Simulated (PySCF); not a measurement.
# C3H6ClGa: NMR shifts at several levels of theory

Aim: compute the NMR shifts of C3H6ClGa (`[Cl][GaH][CH]1CC1`) at several levels, and see how far they spread and what each costs.

The runs use PySCF 2.14.0, with density-fitted response routines of our own; the level of theory stands in each step. All values are computed, except where a source is named. Atoms are numbered from 0 throughout.

### 1 The molecule as given

11 atoms, charge 0, multiplicity 1; geometry from: GFN2-xTB. The atoms were then displaced at random by about 0.01 Å, so the start is not that level's minimum.

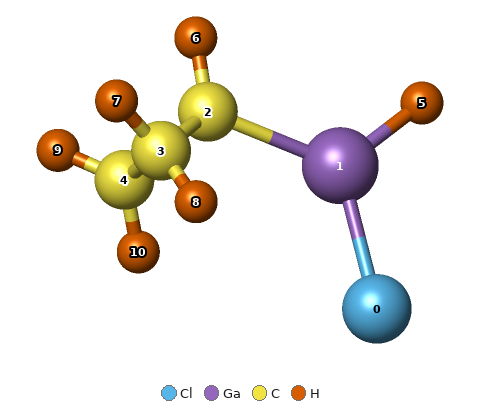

The starting geometry (chlorine blue, gallium purple, carbon yellow, hydrogen orange), atoms numbered.

### 2 Optimising the geometry at PBE0-D3(BJ)/def2-SVP

The job: settings as JSON, then the geometry in Å.

```
{"job": {"xc": "PBE0", "basis": "def2-SVP", "d3": "d3bj", "grid": 1, "shake": 0.01, "kind": "geom"}, "charge": 0, "multiplicity": 1}
Cl     3.012270    -0.661670    -0.179890
Ga     1.667230     0.729230     0.669960
C     -0.352810     0.517450     0.481940
C     -0.850680    -0.883790     0.449610
C     -0.857780    -0.084200    -0.805250
H      2.326430     1.946440     1.459360
H     -0.962000     1.262960     0.958270
H     -1.821880    -1.071010     0.920060
H     -0.187090    -1.708640     0.547060
H     -1.790080     0.293370    -1.183730
H     -0.145500    -0.365960    -1.548120
```

On the command line:

```console
$ OMP_NUM_THREADS=1 python probes_run.py task.json out
```

One launch serves the whole session: the jobs run in the order shown.

The program printed:

```text
step   0  E = -2501.98326627  max force = 0.048334
step   1  E = -2501.99071956  max force = 0.010758
step   2  E = -2501.99154443  max force = 0.004682
step   3  E = -2501.99208456  max force = 0.002656
step   4  E = -2501.99214844  max force = 0.001120
step   5  E = -2501.99216652  max force = 0.001066
step   6  E = -2501.99210903  max force = 0.002880
step   7  E = -2501.99209713  max force = 0.002658
step   8  E = -2501.99213333  max force = 0.001026
step   9  E = -2501.99212995  max force = 0.000684
step  10  E = -2501.99213662  max force = 0.000510
step  11  E = -2501.99213951  max force = 0.000158
step  12  E = -2501.99214190  max force = 0.000213
step  13  E = -2501.99214425  max force = 0.000247
step  14  E = -2501.99214752  max force = 0.000176
step  15  E = -2501.99214917  max force = 0.000102
step  16  E = -2501.99215030  max force = 0.000123
optimisation converged
```

It took 99 s on 1 thread of Arm Neoverse V2, shared host; peak memory 0.51 GiB.

Step by step: (the energy doesn't fall at every step)

```tsv
step	energy from step 0 (eV)	largest force component (eV/Å)
0	0.0000	2.4854
1	-0.2028	0.5532
2	-0.2253	0.2408
3	-0.2400	0.1366
4	-0.2417	0.0576
5	-0.2422	0.0548
6	-0.2406	0.1481
7	-0.2403	0.1367
8	-0.2413	0.0528
9	-0.2412	0.0352
10	-0.2414	0.0262
11	-0.2415	0.0081
12	-0.2415	0.0110
13	-0.2416	0.0127
14	-0.2417	0.0091
15	-0.2417	0.0052
16	-0.2417	0.0063
```

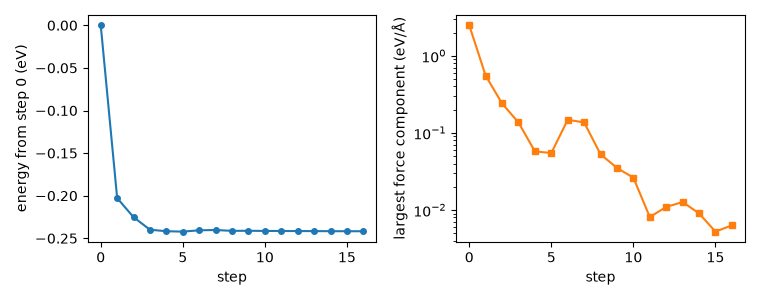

Energy and force, step by step.

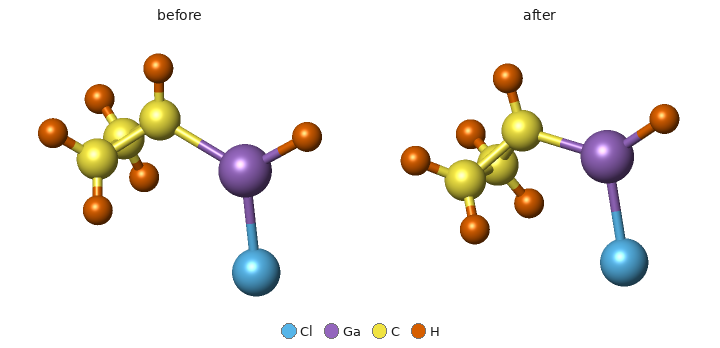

The geometry before (left) and after (right).

Distances of close pairs at the start and the end, largest changes first:

```tsv
bond	before (Å)	after (Å)	change (Å)
Ga1–C2	2.040	1.931	-0.109
Cl0–Ga1	2.113	2.171	+0.057
Ga1–H5	1.594	1.558	-0.035
C3–H8	1.063	1.094	+0.031
C2–C3	1.487	1.518	+0.031
C4–H10	1.067	1.094	+0.027
C2–H6	1.074	1.095	+0.021
C4–H9	1.075	1.094	+0.019
```

The next job starts from the end point, and lists it.

```tsv
at the end point	value
point group (found at 0.08 Å tolerance)	Cs
rotational constants (GHz, main isotopes)	3.865, 1.924, 1.427
dipole moment (D)	2.48
```

### 3 NMR shieldings: HF/pcSseg-2

The job: settings as JSON, then the geometry in Å.

```
{"job": {"kind": "nmr", "xc": "HF", "basis": "pcSseg-2", "pop": false}, "charge": 0, "multiplicity": 1}
Cl     2.814369    -0.350574     0.321274
Ga     1.302370     1.055774     0.990850
C     -0.451212     0.487416     0.415422
C     -0.738417    -1.000263     0.319847
C     -0.586138    -0.208690    -0.927320
H      1.838795     2.270577     1.805687
H     -1.301873     1.112055     0.706945
H     -1.738931    -1.333600     0.609059
H      0.063268    -1.699192     0.577559
H     -1.479489     0.016670    -1.516350
H      0.318262    -0.367830    -1.522593
```

Level: GIAO HF/pcSseg-2 NMR shielding, non-relativistic, gas phase.

The program printed:

```text
final grid: 90896 points
cycle   1  E = -2499.8613931264  dE =  2.369e-01  |g| = 6.799e-01  |ddm| = 2.266e+00
cycle   2  E = -2499.9202875835  dE = -5.889e-02  |g| = 5.087e-01  |ddm| = 6.198e-01
cycle   3  E = -2499.9388246835  dE = -1.854e-02  |g| = 7.577e-02  |ddm| = 1.753e-01
cycle   4  E = -2499.9402048381  dE = -1.380e-03  |g| = 2.083e-02  |ddm| = 9.273e-02
cycle   5  E = -2499.9403207532  dE = -1.159e-04  |g| = 4.505e-03  |ddm| = 2.409e-02
cycle   6  E = -2499.9403287308  dE = -7.978e-06  |g| = 1.171e-03  |ddm| = 7.680e-03
cycle   7  E = -2499.9403294452  dE = -7.145e-07  |g| = 5.443e-04  |ddm| = 2.039e-03
cycle   8  E = -2499.9403295912  dE = -1.460e-07  |g| = 1.345e-04  |ddm| = 9.622e-04
cycle   9  E = -2499.9403296066  dE = -1.539e-08  |g| = 2.849e-05  |ddm| = 3.879e-04
cycle  10  E = -2499.9403296072  dE = -6.503e-10  |g| = 7.835e-06  |ddm| = 8.006e-05
converged SCF energy = -2499.9403296072

GIAO shielding tensors (ppm)
atom      isotropic    diamagn.    paramagn.     s11        s22        s33       span
  0 Cl     997.206    1149.499    -152.293    802.839   1023.703   1165.075    362.236
  1 Ga    1449.654    2638.517   -1188.863   1214.295   1400.109   1734.558    520.264
  2 C      200.468     244.763     -44.295    155.180    197.145    249.079     93.899
  3 C      192.172     244.567     -52.395    164.194    182.371    229.950     65.756
  4 C      192.203     244.233     -52.030    164.206    182.459    229.944     65.738
  5 H       26.283      27.842      -1.558     19.882     20.566     38.402     18.520
  6 H       32.314      30.180       2.134     24.165     27.687     45.088     20.924
  7 H       31.020      29.043       1.977     24.417     25.890     42.753     18.336
  8 H       31.044      30.819       0.226     23.291     29.842     40.000     16.708
  9 H       31.024      29.208       1.816     24.421     25.890     42.762     18.342
 10 H       31.074      30.982       0.093     23.371     29.841     40.011     16.641
```

It took 28 s on 1 thread of Arm Neoverse V2, shared host; peak memory 1.2 GiB.

Shifts follow as δ = σ(reference) − σ, with reference shieldings (ppm) from runs at the same level and on the same kind of geometry: ¹H TMS 31.68, ¹³C TMS 191.5, ⁷¹Ga GaH4- 1831, ³⁵Cl HCl 945. The references are single molecules in the gas phase. Shifts against hydride references such as AlH4− lie on their own scale. Atoms listed in one row are averaged.

```tsv
atoms	environment	σ (ppm)	δ (ppm)
C3, C4	three-membered-ring carbon	192.2	-0.7
C2	three-membered-ring carbon	200.5	-9.0
H5	hydrogen on a Ga bonded to C, Cl	26.28	5.40
H7, H9	hydrogen on a three-membered-ring carbon	31.02	0.66
H8, H10	hydrogen on a three-membered-ring carbon	31.06	0.62
H6	hydrogen on a three-membered-ring carbon	32.31	-0.63
Cl0	chlorine bonded to Ga	997	-52
Ga1	Ga bonded to C, Cl, H	1450	381
```

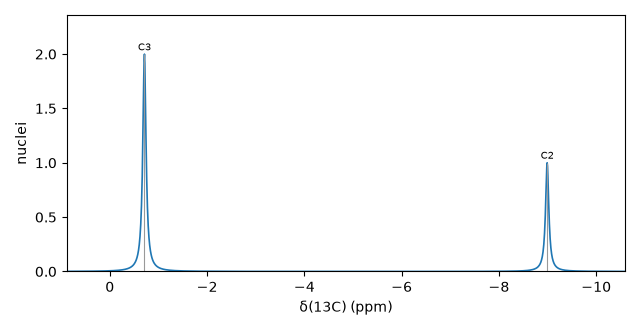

¹³C lines at the computed shifts, without couplings. Lines are broadened to a width of 0.08 ppm (Lorentzian).

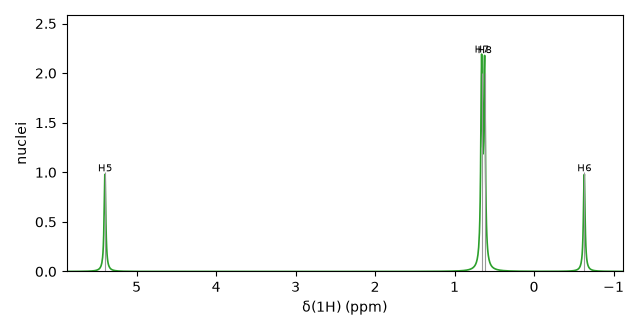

¹H lines at the computed shifts, without couplings. Lines are broadened to a width of 0.02 ppm (Lorentzian).

Ring of atoms C2, C3, C4: NICS(0) -45.0, NICS(1) -9.7, NICS(1)zz -28.2 ppm (means of both faces). The ring holds saturated atoms, so no π current runs round it: these values come from its σ bonds, any local π bonds and neighbouring rings, and say nothing of aromaticity.

In rings of three or four atoms NICS is ruled by the nearby σ bonds, so it says little on aromaticity.

### 4 Shielding tensors: LDA/pcSseg-2

The job, as its differences from that of step 3:

```diff
@@ -1,2 +1,2 @@
-{"job": {"kind": "nmr", "xc": "HF", "basis": "pcSseg-2", "pop": false}, "charge": 0, "multiplicity": 1}
+{"job": {"kind": "nmr", "xc": "LDA", "basis": "pcSseg-2", "pop": false}, "charge": 0, "multiplicity": 1}
 Cl     2.814369    -0.350574     0.321274
```

With the program's defaults for keys left out, this is: GIAO LDA/pcSseg-2 NMR shielding, non-relativistic, gas phase.

The program printed:

```text
coarse grid: 44104 points
cycle   1  E = -2497.3031717388  dE = -1.197e-01  |g| = 1.681e+00  |ddm| = 2.574e+00
cycle   2  E = -2496.5032279011  dE =  7.999e-01  |g| = 3.000e+00  |ddm| = 1.780e+00
cycle   3  E = -2497.5021840597  dE = -9.990e-01  |g| = 3.060e-01  |ddm| = 1.530e+00
cycle   4  E = -2497.5229325781  dE = -2.075e-02  |g| = 1.759e-01  |ddm| = 4.550e-01
cycle   5  E = -2497.5300170382  dE = -7.084e-03  |g| = 4.273e-02  |ddm| = 1.311e-01
cycle   6  E = -2497.5304092442  dE = -3.922e-04  |g| = 1.570e-02  |ddm| = 5.316e-02
cycle   7  E = -2497.5304722610  dE = -6.302e-05  |g| = 4.231e-03  |ddm| = 1.510e-02
cycle   8  E = -2497.5304757418  dE = -3.481e-06  |g| = 1.084e-03  |ddm| = 4.187e-03
final grid: 90896 points
cycle   9  E = -2497.5304144356  dE =  2.092e-07  |g| = 1.666e-03  |ddm| = 4.405e-03
cycle  10  E = -2497.5304129307  dE =  1.505e-06  |g| = 2.969e-03  |ddm| = 3.719e-03
cycle  11  E = -2497.5304150922  dE = -2.162e-06  |g| = 3.488e-04  |ddm| = 2.343e-03
cycle  12  E = -2497.5304151219  dE = -2.965e-08  |g| = 5.861e-05  |ddm| = 3.295e-04
cycle  13  E = -2497.5304151227  dE = -8.285e-10  |g| = 1.437e-05  |ddm| = 4.916e-05
converged SCF energy = -2497.5304151227

GIAO shielding tensors (ppm)
atom      isotropic    diamagn.    paramagn.     s11        s22        s33       span
  0 Cl     818.546    1148.453    -329.908    474.015    878.538   1103.084    629.069
  1 Ga    1047.411    2638.484   -1591.073    734.666   1112.094   1295.473    560.807
  2 C      167.183     246.025     -78.842    110.468    170.690    220.391    109.922
  3 C      175.078     247.714     -72.636    145.257    169.733    210.245     64.987
  4 C      175.097     247.407     -72.311    145.198    169.888    210.204     65.006
  5 H       23.597      26.339      -2.741     17.463     17.849     35.480     18.017
  6 H       30.151      29.914       0.237     23.049     26.572     40.832     17.783
  7 H       29.951      29.202       0.749     23.823     25.277     40.755     16.932
  8 H       29.789      30.214      -0.424     22.780     28.985     37.603     14.823
  9 H       29.955      29.327       0.628     23.827     25.273     40.766     16.939
 10 H       29.821      30.335      -0.514     22.858     28.997     37.609     14.751
```

Run time: 42 s. Hardware: 1 thread of Arm Neoverse V2, shared host; peak memory 1.1 GiB.

This run: δ C2 13.1, C3 5.2, Cl0 124, Ga1 613, H5 7.17, H8 0.97 ppm (means over like atoms).

### 5 NMR shieldings: PBE/pcSseg-2

The job, as its differences from that of step 4:

```diff
@@ -1,2 +1,2 @@
-{"job": {"kind": "nmr", "xc": "LDA", "basis": "pcSseg-2", "pop": false}, "charge": 0, "multiplicity": 1}
+{"job": {"kind": "nmr", "xc": "PBE", "basis": "pcSseg-2", "pop": false}, "charge": 0, "multiplicity": 1}
 Cl     2.814369    -0.350574     0.321274
```

Method: GIAO PBE/pcSseg-2 NMR shielding, non-relativistic, gas phase.

The program printed:

```text
coarse grid: 44104 points
cycle   1  E = -2502.2677368279  dE = -1.163e-01  |g| = 1.571e+00  |ddm| = 2.387e+00
cycle   2  E = -2501.5861537902  dE =  6.816e-01  |g| = 2.786e+00  |ddm| = 1.737e+00
cycle   3  E = -2502.4580033628  dE = -8.718e-01  |g| = 2.517e-01  |ddm| = 1.426e+00
cycle   4  E = -2502.4712839260  dE = -1.328e-02  |g| = 1.542e-01  |ddm| = 3.947e-01
cycle   5  E = -2502.4769986250  dE = -5.715e-03  |g| = 3.375e-02  |ddm| = 1.207e-01
cycle   6  E = -2502.4772453367  dE = -2.467e-04  |g| = 1.212e-02  |ddm| = 4.141e-02
cycle   7  E = -2502.4772826588  dE = -3.732e-05  |g| = 3.354e-03  |ddm| = 1.200e-02
cycle   8  E = -2502.4772849575  dE = -2.299e-06  |g| = 9.369e-04  |ddm| = 3.305e-03
final grid: 90896 points
cycle   9  E = -2502.4772417669  dE =  1.281e-07  |g| = 1.506e-03  |ddm| = 4.536e-03
cycle  10  E = -2502.4772404668  dE =  1.300e-06  |g| = 2.728e-03  |ddm| = 3.228e-03
cycle  11  E = -2502.4772423174  dE = -1.851e-06  |g| = 2.563e-04  |ddm| = 2.059e-03
cycle  12  E = -2502.4772423335  dE = -1.611e-08  |g| = 4.766e-05  |ddm| = 2.536e-04
cycle  13  E = -2502.4772423340  dE = -5.471e-10  |g| = 1.174e-05  |ddm| = 4.134e-05
converged SCF energy = -2502.4772423340

GIAO shielding tensors (ppm)
atom      isotropic    diamagn.    paramagn.     s11        s22        s33       span
  0 Cl     851.236    1149.063    -297.826    544.263    911.078   1098.368    554.105
  1 Ga    1138.708    2638.837   -1500.129    870.135   1165.827   1380.162    510.027
  2 C      169.900     246.137     -76.236    117.049    170.961    221.691    104.641
  3 C      174.287     247.580     -73.293    145.473    167.704    209.682     64.210
  4 C      174.297     247.459     -73.161    145.423    167.832    209.638     64.216
  5 H       24.430      27.126      -2.696     18.312     18.655     36.324     18.012
  6 H       30.785      30.073       0.712     23.684     27.190     41.481     17.797
  7 H       30.393      29.215       1.178     24.335     25.895     40.949     16.615
  8 H       30.251      30.780      -0.529     23.264     29.604     37.886     14.622
  9 H       30.396      29.438       0.959     24.339     25.890     40.960     16.621
 10 H       30.283      31.005      -0.722     23.341     29.616     37.892     14.550
```

It took 49 s on 1 thread of Arm Neoverse V2, shared host; peak memory 1.2 GiB.

In short: δ C2 9.5, C3 5.1, Cl0 83, Ga1 538, H5 6.75, H8 0.91 ppm (means over like atoms).

### 6 Nuclear shieldings: BLYP/pcSseg-2

The job, as its differences from that of step 5:

```diff
@@ -1,2 +1,2 @@
-{"job": {"kind": "nmr", "xc": "PBE", "basis": "pcSseg-2", "pop": false}, "charge": 0, "multiplicity": 1}
+{"job": {"kind": "nmr", "xc": "BLYP", "basis": "pcSseg-2", "pop": false}, "charge": 0, "multiplicity": 1}
 Cl     2.814369    -0.350574     0.321274
```

Level: GIAO BLYP/pcSseg-2 NMR shielding, non-relativistic, gas phase.

The program printed:

```text
coarse grid: 44104 points
cycle   1  E = -2502.8977297137  dE = -9.822e-02  |g| = 1.612e+00  |ddm| = 2.359e+00
cycle   2  E = -2502.0867160628  dE =  8.110e-01  |g| = 2.934e+00  |ddm| = 1.857e+00
cycle   3  E = -2503.0983392941  dE = -1.012e+00  |g| = 2.878e-01  |ddm| = 1.558e+00
cycle   4  E = -2503.1168162647  dE = -1.848e-02  |g| = 1.736e-01  |ddm| = 4.411e-01
cycle   5  E = -2503.1237193781  dE = -6.903e-03  |g| = 4.241e-02  |ddm| = 1.329e-01
cycle   6  E = -2503.1241377083  dE = -4.183e-04  |g| = 1.479e-02  |ddm| = 5.323e-02
cycle   7  E = -2503.1241928225  dE = -5.511e-05  |g| = 3.772e-03  |ddm| = 1.407e-02
cycle   8  E = -2503.1241956192  dE = -2.797e-06  |g| = 1.092e-03  |ddm| = 3.804e-03
final grid: 90896 points
cycle   9  E = -2503.1241298251  dE =  2.042e-07  |g| = 1.712e-03  |ddm| = 4.577e-03
cycle  10  E = -2503.1241282248  dE =  1.600e-06  |g| = 3.064e-03  |ddm| = 3.671e-03
cycle  11  E = -2503.1241305221  dE = -2.297e-06  |g| = 3.285e-04  |ddm| = 2.319e-03
cycle  12  E = -2503.1241305478  dE = -2.570e-08  |g| = 5.788e-05  |ddm| = 3.148e-04
cycle  13  E = -2503.1241305486  dE = -8.495e-10  |g| = 1.439e-05  |ddm| = 5.211e-05
converged SCF energy = -2503.1241305486

GIAO shielding tensors (ppm)
atom      isotropic    diamagn.    paramagn.     s11        s22        s33       span
  0 Cl     832.064    1149.380    -317.316    511.847    897.082   1087.265    575.418
  1 Ga    1115.437    2638.222   -1522.786    840.184   1155.096   1351.030    510.846
  2 C      163.920     244.393     -80.473    108.985    164.469    218.306    109.321
  3 C      169.828     244.958     -75.131    140.416    162.657    206.411     65.995
  4 C      169.835     244.887     -75.052    140.355    162.786    206.364     66.009
  5 H       24.586      27.132      -2.545     18.463     18.862     36.434     17.971
  6 H       30.972      30.473       0.499     24.087     27.562     41.268     17.181
  7 H       30.578      29.624       0.955     24.652     26.260     40.822     16.170
  8 H       30.433      30.824      -0.391     23.611     29.924     37.764     14.153
  9 H       30.581      29.809       0.773     24.656     26.255     40.833     16.177
 10 H       30.465      31.017      -0.552     23.689     29.939     37.767     14.078
```

Wall time 50 s (1 thread of Arm Neoverse V2, shared host); peak memory 1.2 GiB.

In short: δ C2 11.1, C3 5.2, Cl0 88, Ga1 545, H5 6.79, H8 0.93 ppm (means over like atoms).

### 7 NMR shieldings: BP86/pcSseg-2

The job, as its differences from that of step 6:

```diff
@@ -1,2 +1,2 @@
-{"job": {"kind": "nmr", "xc": "BLYP", "basis": "pcSseg-2", "pop": false}, "charge": 0, "multiplicity": 1}
+{"job": {"kind": "nmr", "xc": "BP86", "basis": "pcSseg-2", "pop": false}, "charge": 0, "multiplicity": 1}
 Cl     2.814369    -0.350574     0.321274
```

Level: GIAO BP86/pcSseg-2 NMR shielding, non-relativistic, gas phase.

The program printed:

```text
coarse grid: 44104 points
cycle   1  E = -2503.2203451043  dE = -1.117e-01  |g| = 1.567e+00  |ddm| = 2.364e+00
cycle   2  E = -2502.5430546388  dE =  6.773e-01  |g| = 2.787e+00  |ddm| = 1.722e+00
cycle   3  E = -2503.4092495535  dE = -8.662e-01  |g| = 2.481e-01  |ddm| = 1.419e+00
cycle   4  E = -2503.4223238661  dE = -1.307e-02  |g| = 1.509e-01  |ddm| = 3.931e-01
cycle   5  E = -2503.4278674991  dE = -5.544e-03  |g| = 3.256e-02  |ddm| = 1.195e-01
cycle   6  E = -2503.4280886660  dE = -2.212e-04  |g| = 1.211e-02  |ddm| = 3.915e-02
cycle   7  E = -2503.4281261474  dE = -3.748e-05  |g| = 3.324e-03  |ddm| = 1.210e-02
cycle   8  E = -2503.4281284463  dE = -2.299e-06  |g| = 9.065e-04  |ddm| = 3.227e-03
final grid: 90896 points
cycle   9  E = -2503.4280646130  dE =  1.529e-07  |g| = 1.449e-03  |ddm| = 4.388e-03
cycle  10  E = -2503.4280634469  dE =  1.166e-06  |g| = 2.626e-03  |ddm| = 3.168e-03
cycle  11  E = -2503.4280651767  dE = -1.730e-06  |g| = 2.613e-04  |ddm| = 2.040e-03
cycle  12  E = -2503.4280651936  dE = -1.690e-08  |g| = 4.657e-05  |ddm| = 2.545e-04
cycle  13  E = -2503.4280651942  dE = -5.148e-10  |g| = 1.158e-05  |ddm| = 3.849e-05
converged SCF energy = -2503.4280651942

GIAO shielding tensors (ppm)
atom      isotropic    diamagn.    paramagn.     s11        s22        s33       span
  0 Cl     844.801    1149.100    -304.299    532.189    906.577   1095.638    563.448
  1 Ga    1122.092    2638.983   -1516.891    846.180   1157.391   1362.705    516.525
  2 C      168.527     245.621     -77.094    115.001    169.845    220.734    105.733
  3 C      173.554     247.351     -73.797    144.741    167.104    208.818     64.077
  4 C      173.568     247.187     -73.620    144.696    167.237    208.770     64.074
  5 H       24.399      27.108      -2.709     18.266     18.659     36.272     18.007
  6 H       30.805      30.176       0.629     23.759     27.276     41.379     17.619
  7 H       30.446      29.319       1.128     24.430     25.992     40.916     16.486
  8 H       30.282      30.795      -0.512     23.340     29.672     37.834     14.494
  9 H       30.450      29.519       0.930     24.434     25.987     40.927     16.493
 10 H       30.314      30.994      -0.680     23.418     29.685     37.840     14.422
```

It took 49 s on 1 thread of Arm Neoverse V2, shared host; peak memory 1.2 GiB.

Key values: δ C2 10.6, C3 5.6, Cl0 85, Ga1 543, H5 6.84, H8 0.94 ppm (means over like atoms).

### 8 NMR shieldings: OPBE/pcSseg-2

The job, as its differences from that of step 7:

```diff
@@ -1,2 +1,2 @@
-{"job": {"kind": "nmr", "xc": "BP86", "basis": "pcSseg-2", "pop": false}, "charge": 0, "multiplicity": 1}
+{"job": {"kind": "nmr", "xc": "OPBE", "basis": "pcSseg-2", "pop": false}, "charge": 0, "multiplicity": 1}
 Cl     2.814369    -0.350574     0.321274
```

With the program's defaults for keys left out, this is: GIAO OPBE/pcSseg-2 NMR shielding, non-relativistic, gas phase.

The program printed:

```text
coarse grid: 44104 points
cycle   1  E = -2503.4428875213  dE = -1.907e-01  |g| = 1.189e+00  |ddm| = 2.454e+00
cycle   2  E = -2503.0704147268  dE =  3.725e-01  |g| = 2.018e+00  |ddm| = 1.516e+00
cycle   3  E = -2503.5785553720  dE = -5.081e-01  |g| = 1.654e-01  |ddm| = 1.122e+00
cycle   4  E = -2503.5838561615  dE = -5.301e-03  |g| = 7.741e-02  |ddm| = 2.503e-01
cycle   5  E = -2503.5854034169  dE = -1.547e-03  |g| = 1.759e-02  |ddm| = 8.050e-02
cycle   6  E = -2503.5854606873  dE = -5.727e-05  |g| = 5.968e-03  |ddm| = 1.705e-02
cycle   7  E = -2503.5854685258  dE = -7.838e-06  |g| = 2.014e-03  |ddm| = 6.767e-03
final grid: 90896 points
cycle   8  E = -2503.5854856370  dE =  1.855e-06  |g| = 3.527e-03  |ddm| = 6.751e-03
cycle   9  E = -2503.5854770912  dE =  8.546e-06  |g| = 6.813e-03  |ddm| = 8.372e-03
cycle  10  E = -2503.5854888478  dE = -1.176e-05  |g| = 4.351e-04  |ddm| = 5.429e-03
cycle  11  E = -2503.5854888751  dE = -2.735e-08  |g| = 5.018e-05  |ddm| = 3.114e-04
cycle  12  E = -2503.5854888758  dE = -6.553e-10  |g| = 8.995e-06  |ddm| = 6.580e-05
converged SCF energy = -2503.5854888758

GIAO shielding tensors (ppm)
atom      isotropic    diamagn.    paramagn.     s11        s22        s33       span
  0 Cl     902.836    1149.969    -247.133    648.109    962.434   1097.966    449.857
  1 Ga    1232.683    2641.356   -1408.673   1003.438   1210.530   1484.082    480.645
  2 C      179.415     248.222     -68.807    133.147    178.399    226.700     93.554
  3 C      179.177     251.140     -71.964    151.822    173.033    212.676     60.854
  4 C      179.183     251.156     -71.973    151.793    173.123    212.632     60.840
  5 H       24.881      27.669      -2.788     18.842     18.965     36.836     17.994
  6 H       31.004      29.541       1.463     23.649     27.192     42.172     18.523
  7 H       30.461      28.650       1.811     24.295     25.914     41.175     16.880
  8 H       30.318      31.072      -0.754     23.134     29.611     38.209     15.076
  9 H       30.464      29.019       1.445     24.298     25.909     41.183     16.885
 10 H       30.351      31.447      -1.096     23.212     29.622     38.218     15.006
```

It took 48 s on 1 thread of Arm Neoverse V2, shared host; peak memory 1.2 GiB.

Key values: δ C3 5.2, C2 5.0, Cl0 42, Ga1 462, H5 6.32, H8 0.86 ppm (means over like atoms).

(Continued in part 2 of 2.)
